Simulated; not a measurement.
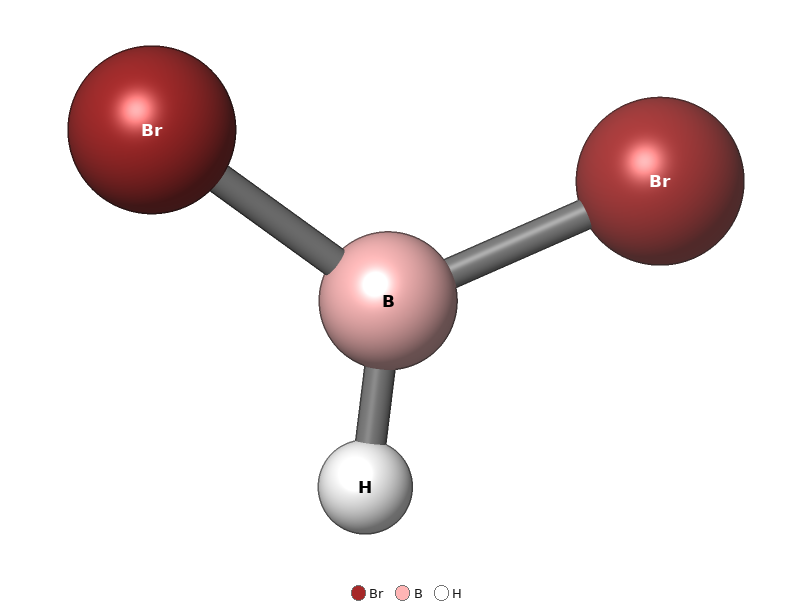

The picture comes from a calculation with the program.

Ball-and-stick drawing of a structure.

What does the picture show?

The molecule is BBr₂H. SMILES: `BrBBr`. Among its groups: B–H bond. All atoms lie on one plane. Coordination: 1 B trigonal planar.

The PBE0-D4/def2-TZVP relaxation behind this (4 atoms in its input) took 8 s (wall time) on 4 threads of Arm Neoverse V1. The host was shared, and the program was a development build.
